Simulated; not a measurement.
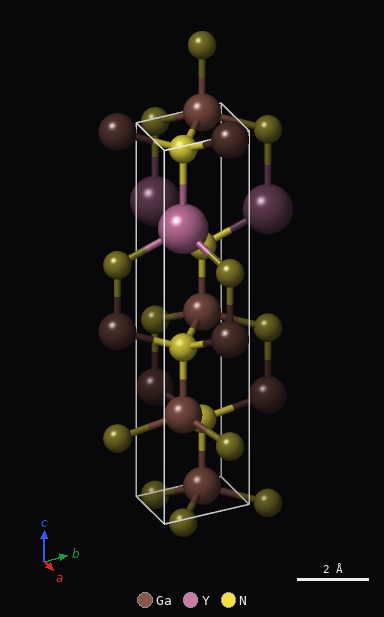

This ball-and-stick model is shown slightly off an axis. The conventional unit cell is outlined; an atom on or near a face, edge or corner is repeated at each equivalent position. Bonded neighbours in the next cells are drawn too, in fainter colours.

YGa3N4, space group P3m1 (No. 156), a = 3.316 Å, b = 3.316 Å, c = 10.878 Å, α = 90.00°, β = 90.00°, γ = 120.00°. Starting structure: a structure type filled with these elements by a generator (whether the compound takes this form wasn't checked). Earlier steps of the study, as a rule a relaxation of our own, may have changed the cell and positions, so they can lie some per cent off the listed ones. The program was used for an electronic-structure calculation on it.

This one geometry was computed with an electronic-structure code (DFT, plane waves, PAW) at five levels of theory: r2SCAN, PBE with spin-orbit coupling, PBE0, PBE and HSE06. It was relaxed beforehand with r2SCAN.

Which level gives the highest pressure at this volume, and what does that say about its equilibrium volume?

Highest: PBE with spin-orbit coupling (4.4 GPa) and PBE (4.4 GPa), which points to the largest equilibrium volume. Lowest, with the smallest volume: PBE0 (-0.5 GPa) and HSE06 (-0.4 GPa). Levels within 0.5 GPa of each other can't be told apart.

How does the band gap change with the level of theory?

PBE with spin-orbit coupling: a gap of 1.60 eV, indirect; PBE: a gap of 1.60 eV, indirect; r2SCAN: a gap of 1.97 eV, indirect; HSE06: a gap of 2.67 eV, indirect; PBE0: a gap of 3.34 eV, indirect.

Collect the results in a table.

| level | cutoff (eV) | k-mesh of the run's cell | gap (eV) | pressure (GPa) |
| --- | --- | --- | --- | --- |
| r2SCAN | 500 | 12×12×2 | 1.97 | 0.0 |
| PBE with spin-orbit coupling | 420 | 12×12×2 | 1.60 | 4.4 |
| PBE0 | 420 | 6×6×2 | 3.34 | -0.5 |
| PBE | 420 | 12×12×2 | 1.60 | 4.4 |
| HSE06 | 420 | 6×6×2 | 2.67 | -0.4 |

Gaps are taken on the k-mesh, the band path or extra points of each run.

Run times: 5 timed runs behind this (inputs of 8 atoms) took 8.4 to 84 s of wall time each (median 49 s), on 4 threads of Arm Neoverse V2. Of these: PBE band structure, 8.4 s; r2SCAN single point, 10 s; HSE06 single point, 83 s; PBE0 single point, 84 s. Launch command: `dft run input.yaml --threads 4 --pin off --max-ram 6451MiB --backend cpu --events-out ev --progress --plain --runs-dir out`. This isn't a like-for-like benchmark. The hosts were shared, and the program was a development build.
